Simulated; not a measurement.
## Geometry relaxation, with input and output: HfH3Cl2O2F (part 1 of 2)

- system: HfH3Cl2O2F
- method: RKS B3LYP-D4/def2-SVP

It belongs to a series of runs on one base structure; here: end point B relaxed.

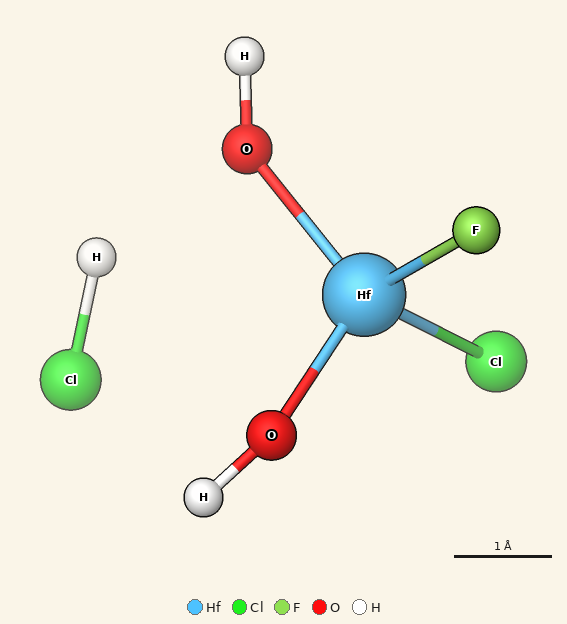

**Figure 1.** The structure as given in the input (ball-and-stick view, seen at a tilt). Sticks mark near contacts. Bond lengths as drawn: Cl–H 1.34 Å, Cl–Hf 2.37 Å, F–Hf 1.91 Å, Hf–O 1.91 to 2.02 Å and H–O 0.96 Å.

Input file:
```yaml
crystal:
  periodic: [false, false, false]
  atoms:
    - { symbol: Hf, position_ang: [0.25604, 0.439173, -0.465068] }
    - { symbol: Cl, position_ang: [-1.106963, 0.321385, 2.993951] }
    - { symbol: F, position_ang: [1.392732, 0.212028, -1.985448] }
    - { symbol: Cl, position_ang: [-1.515916, 1.869907, -1.138239] }
    - { symbol: O, position_ang: [-0.372508, -1.302535, 0.018578] }
    - { symbol: H, position_ang: [-0.772954, -1.952757, 0.60092] }
    - { symbol: O, position_ang: [1.354854, 1.302573, 1.00018] }
    - { symbol: H, position_ang: [2.162353, 1.819041, 1.098138] }
    - { symbol: H, position_ang: [0.067162, 0.908785, 2.742887] }
basis:
  gaussian: { orbitals: def2-SVP }
hamiltonian:
  xc: b3lyp
  dispersion: d4
relax:
  f_tol: 0.03
  max_steps: 50
output:
  orbitals: {}
```

Run on 4 threads of Intel Xeon @ 2.50GHz (Skylake/Cascade Lake), 12 GiB of memory available, shared host.

Run as:
```bash
dft run input.yaml --threads 4 --pin off --max-ram 5120MiB --backend cpu --events-out ev --progress --plain --runs-dir out
```

The program's output:
```
The last accepted step is kept in [file] (removed where the run ends without a failure and the disk answers)
Engine: dft, x86_64-unknown-linux-gnu
Functional definition: B3LYP
  parameter a0 = 0.2
  parameter ax = 0.72
  parameter ac = 0.81
  exchange = (1 - a0 - ax)*slater_x + ax*b88_x + a0*exact_x
  correlation = (1 - ac)*vwn_rpa_c + ac*lyp_c
1266 factors; integrals over basis functions are off by at most 3.5e-4 eV
mean field evaluation 1: about -33195.6446 eV, gradient 8.5e1 eV
mean field evaluation 2: about -33120.3592 eV, gradient 2.1e2 eV
mean field evaluation 4: about -33208.2074 eV, gradient 8.1e0 eV
mean field evaluation 8: about -33208.3663 eV, gradient 5.9e-1 eV
mean field evaluation 16: about -33208.3672 eV, gradient 1.1e-4 eV
mean field -33208.36715203 eV, -1220.3849833972 hartree, gradient 1.2e-5 eV, S^2 0.000000; 0 other end points of the search recorded, 0 dependent functions left out
the calculation of the forces begins
reference -33208.36749108 eV, -1220.3849958572 hartree; 37, 37 occupied and 88, 88 virtual orbitals, 1266 factors
relax step   1: F+E_penalty+E_count = -33208.69410110 eV  Δ(F+E_penalty+E_count) = +0.000e0 eV  max|allowed force component| = 9.700e-1 eV/Å  Δτ_max = 0.0000 Å  (30 SCF iters, accepted)
these checks for a lower state are left out or cut short: starts, cluster_reference, orbital_swaps, neighbouring_geometries, increment
1266 factors; integrals over basis functions are off by at most 4.3e-4 eV
mean field -33208.44661411 eV, -1220.3879035751 hartree, gradient 1.5e-5 eV, S^2 0.000000; 0 other end points of the search recorded, 0 dependent functions left out
[... from here on the field's lines of each further geometry are left out, up to the last ...]
relax step   2: F+E_penalty+E_count = -33208.78676796 eV  Δ(F+E_penalty+E_count) = -9.267e-2 eV  max|allowed force component| = 3.871e-1 eV/Å  Δτ_max = 0.1949 Å  (30 SCF iters, accepted)
relax step   3: F+E_penalty+E_count = -33208.79678860 eV  Δ(F+E_penalty+E_count) = -1.002e-2 eV  max|allowed force component| = 4.876e-1 eV/Å  Δτ_max = 0.1616 Å  (29 SCF iters, accepted)
relax step   4: F+E_penalty+E_count = -33208.80322906 eV  Δ(F+E_penalty+E_count) = -6.440e-3 eV  max|allowed force component| = 3.656e-1 eV/Å  Δτ_max = 0.1028 Å  (30 SCF iters, accepted)
relax step   5: F+E_penalty+E_count = -33208.80693106 eV  Δ(F+E_penalty+E_count) = -3.702e-3 eV  max|allowed force component| = 3.065e-1 eV/Å  Δτ_max = 0.0299 Å  (31 SCF iters, accepted)
relax step   6: F+E_penalty+E_count = -33208.80545413 eV  Δ(F+E_penalty+E_count) = +1.477e-3 eV  max|allowed force component| = 4.762e-1 eV/Å  Δτ_max = 0.0213 Å  (31 SCF iters, rejected (line search))
relax step   7: F+E_penalty+E_count = -33208.80939175 eV  Δ(F+E_penalty+E_count) = -2.461e-3 eV  max|allowed force component| = 2.035e-1 eV/Å  Δτ_max = 0.0104 Å  (32 SCF iters, accepted)
relax step   8: F+E_penalty+E_count = -33208.81247794 eV  Δ(F+E_penalty+E_count) = -3.086e-3 eV  max|allowed force component| = 6.971e-2 eV/Å  Δτ_max = 0.0498 Å  (31 SCF iters, accepted)
relax step   9: F+E_penalty+E_count = -33208.81399720 eV  Δ(F+E_penalty+E_count) = -1.519e-3 eV  max|allowed force component| = 9.071e-2 eV/Å  Δτ_max = 0.0497 Å  (30 SCF iters, accepted)
relax step  10: F+E_penalty+E_count = -33208.81574696 eV  Δ(F+E_penalty+E_count) = -1.750e-3 eV  max|allowed force component| = 1.913e-1 eV/Å  Δτ_max = 0.1136 Å  (30 SCF iters, accepted)
relax step  11: F+E_penalty+E_count = -33208.81701588 eV  Δ(F+E_penalty+E_count) = -1.269e-3 eV  max|allowed force component| = 1.924e-1 eV/Å  Δτ_max = 0.0194 Å  (31 SCF iters, accepted)
relax step  12: F+E_penalty+E_count = -33208.81951178 eV  Δ(F+E_penalty+E_count) = -2.496e-3 eV  max|allowed force component| = 1.462e-1 eV/Å  Δτ_max = 0.0962 Å  (30 SCF iters, accepted)
relax step  13: F+E_penalty+E_count = -33208.82115019 eV  Δ(F+E_penalty+E_count) = -1.638e-3 eV  max|allowed force component| = 3.122e-2 eV/Å  Δτ_max = 0.0382 Å  (31 SCF iters, accepted)
relax step  14: F+E_penalty+E_count = -33208.79080253 eV  Δ(F+E_penalty+E_count) = +3.035e-2 eV  max|allowed force component| = 1.486e0 eV/Å  Δτ_max = 0.1967 Å  (35 SCF iters, rejected (line search))
relax step  15: F+E_penalty+E_count = -33208.82214494 eV  Δ(F+E_penalty+E_count) = -9.948e-4 eV  max|allowed force component| = 3.738e-2 eV/Å  Δτ_max = 0.0382 Å  (32 SCF iters, accepted)
relax step  16: F+E_penalty+E_count = -33208.82270544 eV  Δ(F+E_penalty+E_count) = -5.605e-4 eV  max|allowed force component| = 1.566e-1 eV/Å  Δτ_max = 0.0976 Å  (30 SCF iters, accepted)
relax step  17: F+E_penalty+E_count = -33208.82360663 eV  Δ(F+E_penalty+E_count) = -9.012e-4 eV  max|allowed force component| = 8.470e-2 eV/Å  Δτ_max = 0.0336 Å  (31 SCF iters, accepted)
relax step  18: F+E_penalty+E_count = -33208.82358691 eV  Δ(F+E_penalty+E_count) = +1.971e-5 eV  max|allowed force component| = 3.229e-2 eV/Å  Δτ_max = 0.0161 Å  (31 SCF iters, rejected (line search))
relax step  19: F+E_penalty+E_count = -33208.82385975 eV  Δ(F+E_penalty+E_count) = -2.531e-4 eV  max|allowed force component| = 3.231e-2 eV/Å  Δτ_max = 0.0081 Å  (32 SCF iters, accepted)
the calculation of the forces begins
reference -33208.46849438 eV, -1220.3887076601 hartree; 37, 37 occupied and 88, 88 virtual orbitals, 1267 factors
relax step  20: F+E_penalty+E_count = -33208.82392618 eV  Δ(F+E_penalty+E_count) = -6.642e-5 eV  max|allowed force component| = 1.544e-3 eV/Å  Δτ_max = 0.0068 Å  (32 SCF iters, accepted)
1267 factors; integrals over basis functions are off by at most 3.9e-4 eV
mean field evaluation 160: about -33208.4310 eV, gradient 4.5e-1 eV
```

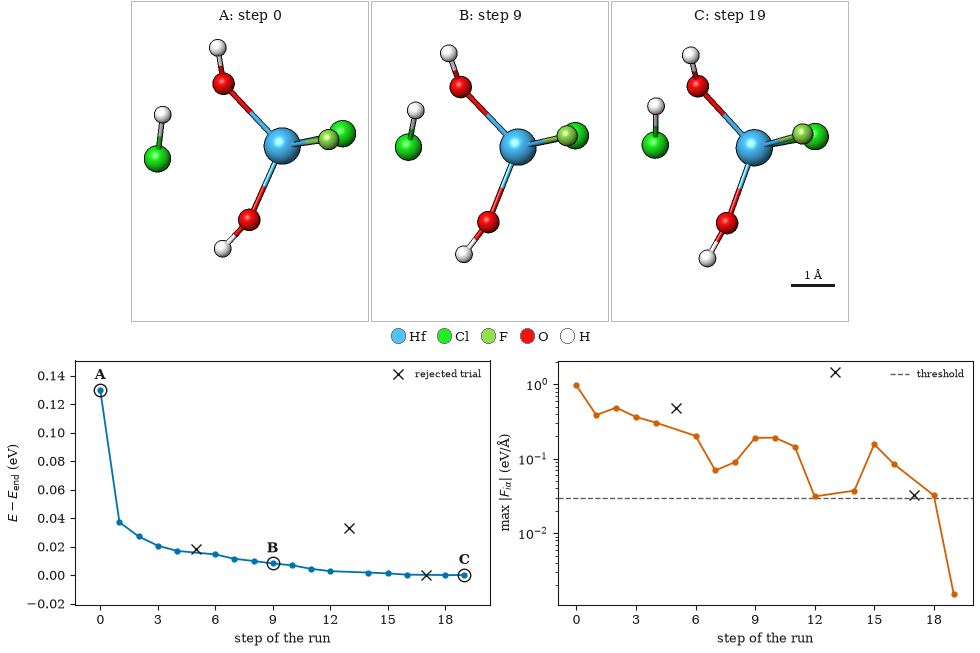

**Figure 2.** Frames of the relaxation (ball-and-stick view, seen at a tilt) above the curves, on which the letters mark them (the first geometry is step 0 here and step 1 in the log).

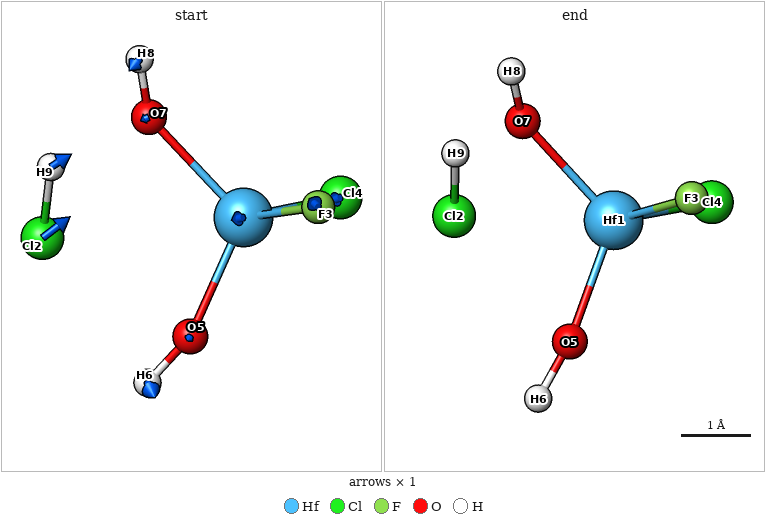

**Figure 3.** Before (left) and after (right) the relaxation, at one scale (ball-and-stick view, seen at a tilt). The blue arrows give the displacements, at true length. After 19 geometry steps the energy has fallen by 0.130 eV. The largest force component goes from 0.97 to 0.0015 eV/Å. The line search rejected the trial steps at points 5, 13, 17 (counted from 0) and went back. Cl2 moves most after the best rigid fit: 0.53 Å. By element the largest moves are Cl 0.53 Å, H 0.46 Å, F 0.31 Å, Hf 0.27 Å, O 0.15 Å. Among the contacts that change: Hf1–O7 2.025 → 1.989 Å, Cl2–H9 1.337 → 1.324 Å, Hf1–Cl4 2.375 → 2.381 Å. Among the angles that change: Hf1–O5–H6 155.0° → 169.5°, F3–Hf1–O7 107.7° → 100.6°, Cl4–Hf1–O7 110.7° → 114.9°. (Atoms are counted from 1 in the order of the input.)

```
mean field -33208.46815593 eV, -1220.3886952223 hartree, gradient 9.9e-6 eV, S^2 0.000000; 1 other end points of the search recorded, 0 dependent functions left out
the calculation of the forces begins
reference -33208.46849438 eV, -1220.3887076601 hartree; 37, 37 occupied and 88, 88 virtual orbitals, 1267 factors
Total energy: -33208.82426463 eV, -1220.4017819754 hartree
Atom 0 at     0.128134     0.425952    -0.234771 Å, force     0.000287     0.000571     0.001101 eV/Å
Atom 1 at    -1.090828     0.747372     2.652346 Å, force    -0.000036     0.000185    -0.000399 eV/Å
Atom 2 at     1.287813     0.380490    -1.752682 Å, force     0.001209    -0.000035    -0.001240 eV/Å
Atom 3 at    -1.653105     1.840536    -0.937684 Å, force    -0.001386     0.000296    -0.000375 eV/Å
Atom 4 at    -0.347194    -1.408260     0.040059 Å, force    -0.000306    -0.000176     0.001083 eV/Å
Atom 5 at    -0.600109    -2.280013     0.346867 Å, force    -0.000114    -0.000412    -0.000585 eV/Å
Atom 6 at     1.339935     1.221746     1.127105 Å, force     0.000377     0.000083     0.000377 eV/Å
Atom 7 at     2.244365     1.549361     1.180428 Å, force     0.001512     0.000029    -0.001284 eV/Å
Atom 8 at     0.155789     1.140415     2.444231 Å, force    -0.001544    -0.000542     0.001321 eV/Å
Dipole moment:     0.439998    -0.309115     0.497221 e Å
```

Trajectory as extended XYZ (Å, eV, eV/Å), 20 frames, from step=1 to step=20:
```
9
Properties=species:S:1:pos:R:3:forces:R:3 step=1 energy=-33208.69410
Hf    0.2560    0.4392   -0.4651    0.7248   0.5836   0.9700
Cl   -1.1070    0.3214    2.9940    0.9037   0.4778  -0.2143
F     1.3927    0.2120   -1.9854    0.0184   0.0066  -0.0089
Cl   -1.5159    1.8699   -1.1382   -0.0078  -0.0026   0.0297
O    -0.3725   -1.3025    0.0186   -0.0086  -0.0223   0.0118
H    -0.7730   -1.9528    0.6009    0.0094  -0.0035  -0.0074
O     1.3549    1.3026    1.0002   -0.8275  -0.5977  -0.7964
H     2.1624    1.8190    1.0981   -0.0318  -0.0284  -0.0042
H     0.0672    0.9088    2.7429   -0.7805  -0.4137   0.0198
9
Properties=species:S:1:pos:R:3:forces:R:3 step=2 energy=-33208.78677
Hf    0.2567    0.4465   -0.4161   -0.3429  -0.2169  -0.2782
Cl   -1.0374    0.3880    2.9309    0.3871   0.2029  -0.0976
F     1.4005    0.2365   -1.9355    0.0894   0.0405   0.0064
Cl   -1.5187    1.8738   -1.0879   -0.0179   0.0408   0.0229
O    -0.3672   -1.3057    0.0368    0.0073  -0.0682   0.0152
H    -0.7679   -1.9685    0.6044    0.0098   0.0089  -0.0043
O     1.2847    1.2659    1.0318    0.2291   0.1444   0.1996
H     2.0926    1.7787    1.1458   -0.0111  -0.0021   0.0925
H     0.1215    0.9025    2.5558   -0.3509  -0.1503   0.0433
9
Properties=species:S:1:pos:R:3:forces:R:3 step=3 energy=-33208.79679
Hf    0.2360    0.4289   -0.4289   -0.0473  -0.0380  -0.1841
Cl   -1.0233    0.5151    3.0296    0.4876   0.1357  -0.2805
F     1.4240    0.2657   -1.9235   -0.0372   0.0363   0.0639
Cl   -1.5358    1.8821   -1.0662    0.0269  -0.0394   0.0238
O    -0.3541   -1.3428   -0.0005   -0.0253   0.0321   0.0572
H    -0.7428   -2.0213    0.5566   -0.0008  -0.0274  -0.0108
O     1.2655    1.2370    1.0370    0.0528   0.0082   0.0435
H     2.0711    1.7468    1.1814   -0.0401  -0.0233   0.0705
H     0.1243    0.9060    2.4805   -0.4166  -0.0843   0.2165
9
Properties=species:S:1:pos:R:3:forces:R:3 step=4 energy=-33208.80323
Hf    0.2245    0.4239   -0.4172   -0.0496  -0.0889  -0.0088
Cl   -0.9834    0.4833    2.9404    0.3282   0.1789  -0.1401
F     1.4225    0.2757   -1.9045   -0.0382   0.0226   0.0417
Cl   -1.5477    1.8786   -1.0434    0.0181  -0.0254   0.0000
O    -0.3647   -1.3490    0.0098    0.0098   0.0478  -0.0325
H    -0.7532   -2.0303    0.5638    0.0045  -0.0047  -0.0048
O     1.2563    1.2266    1.0582    0.0815   0.0647  -0.0210
H     2.0615    1.7308    1.2183    0.0112  -0.0070   0.0215
H     0.1489    0.9779    2.4404   -0.3656  -0.1879   0.1441
9
Properties=species:S:1:pos:R:3:forces:R:3 step=5 energy=-33208.80693
Hf    0.2249    0.4239   -0.4115   -0.0268  -0.0235  -0.0011
Cl   -1.0027    0.5055    2.9351    0.2933   0.1290  -0.1266
F     1.4137    0.2851   -1.9056   -0.0182   0.0105   0.0238
Cl   -1.5514    1.8706   -1.0395    0.0023  -0.0095   0.0002
O    -0.3624   -1.3505    0.0082    0.0021   0.0081  -0.0019
H    -0.7469   -2.0356    0.5604    0.0040  -0.0092  -0.0113
O     1.2666    1.2290    1.0565    0.0521   0.0248  -0.0242
H     2.0765    1.7269    1.2133   -0.0023  -0.0109   0.0252
H     0.1464    0.9627    2.4490   -0.3065  -0.1194   0.1159
```

Timing: the B3LYP-D4/def2-SVP relaxation behind this (9 atoms in its input) took 2 min on 4 threads of Intel Xeon Platinum 8259CL (Skylake/Cascade Lake). The machine was shared, so the time is rough. The program was a development build.
